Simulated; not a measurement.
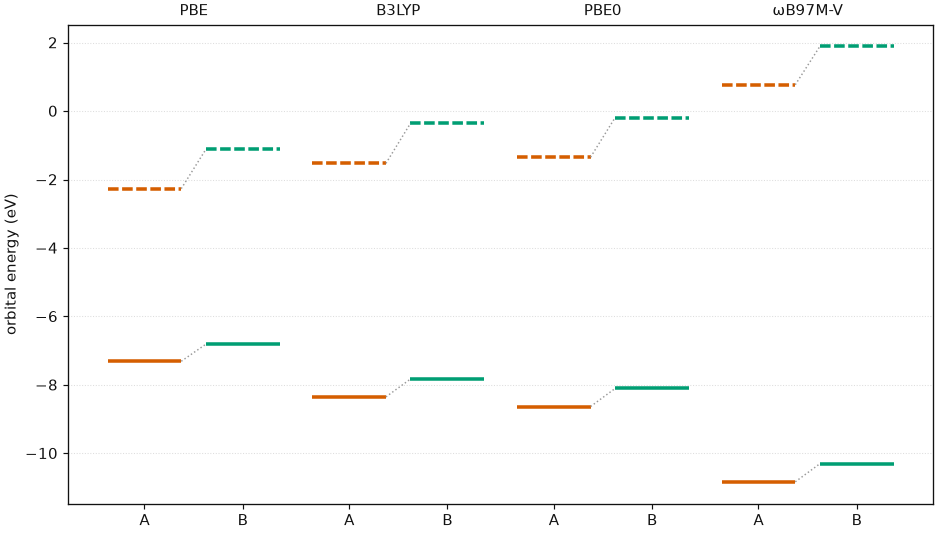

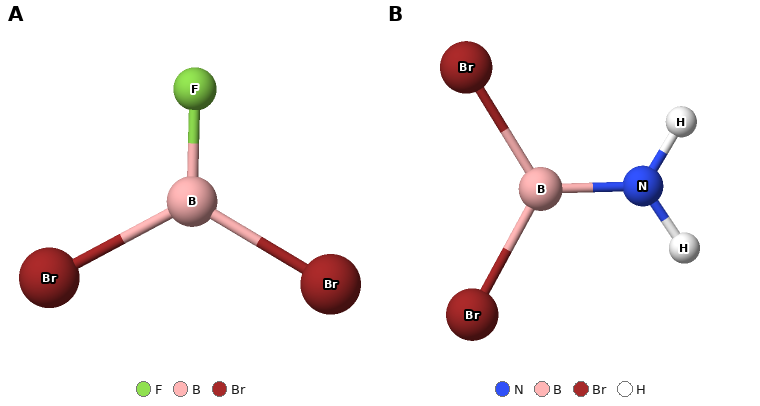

One change: A, BBr₂F (SMILES FB(Br)Br), becomes B, BNH₂Br₂ (SMILES NB(Br)Br). F on B is replaced by NH₂. HOMO (solid) and LUMO (dashed) computed in def2-TZVPP at PBE0-D4/def2-TZVP geometries, both minima by their frequencies, gas phase. Empty levels above zero depend strongly on the basis.

What does the change do to HOMO and LUMO?

Answer. PBE: the HOMO rises by 0.50 eV, the LUMO rises by 1.15 eV, and the separation goes from 5.04 to 5.69 eV. B3LYP: the HOMO rises by 0.52 eV, the LUMO rises by 1.17 eV, and the separation goes from 6.82 to 7.47 eV. PBE0: the HOMO rises by 0.53 eV, the LUMO rises by 1.16 eV, and the separation goes from 7.29 to 7.92 eV. ωB97M-V: the HOMO rises by 0.53 eV, the LUMO rises by 1.12 eV, and the separation goes from 11.60 to 12.19 eV.

Do the functionals agree on the effect?

Answer. They agree on the direction for both levels; the HOMO shift lies between 0.50 and 0.53 eV and the LUMO shift between 1.12 and 1.17 eV, while the separations themselves differ by up to 6.6 eV between functionals.
